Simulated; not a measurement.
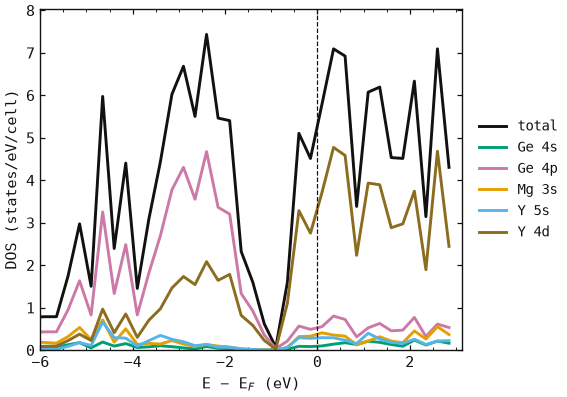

Density of states. Energies are counted from the Fermi level. The partial curves are projected on Löwdin-orthogonalised atomic shells.

System: YMgGe, space group P1 (No. 1), 9 atoms in the cell.

```xyz
9
Lattice="3.4918 6.0654 0.0024 -3.8204 6.2551 -0.0579 0.0370 -0.0196 4.3099" Properties=species:S:1:pos:R:3 pbc="T T T"
Ge    0.0966    4.0837    1.8235
Ge   -0.2786    8.4358    2.1011
Y     0.0044    5.9845    4.0348
Y     1.3487    2.8679    4.0988
Y    -2.0864    3.5072    4.1824
Ge    3.3261    6.0388    0.1695
Mg   -2.4206    6.2406    2.2671
Mg    2.3972    4.7187    2.0733
Mg   -0.8172    1.3714    2.1115
```

Method: DFT with a composed functional (r2SCAN exchange, PBE correlation), PAW plane waves, no spin polarisation, 3×3×4 k mesh, 500 eV cutoff, Gaussian smearing of 0.2 eV.

Q: Metal or insulator, and how many states lie at the Fermi level?

A: It is a metal. The density of states at the Fermi level is about 5.2 per eV and cell (mean within 0.25 eV), or 0.57 per atom.

Q: Which states dominate at the Fermi level?

A: By projected weight, the states within 0.3 eV of the Fermi level are Y 4d (70 %).

The structure was built from a prototype or by substitution, so it need not be a known phase. The atoms aren't at rest in this cell (largest force 3.0 eV/Å), so the relaxed material can differ. The cell is at 5 GPa in this functional.

Cost: the run behind this (9 atoms in its input) took 3.4 min (wall time) on one thread (processor not recorded). The program was a development build.
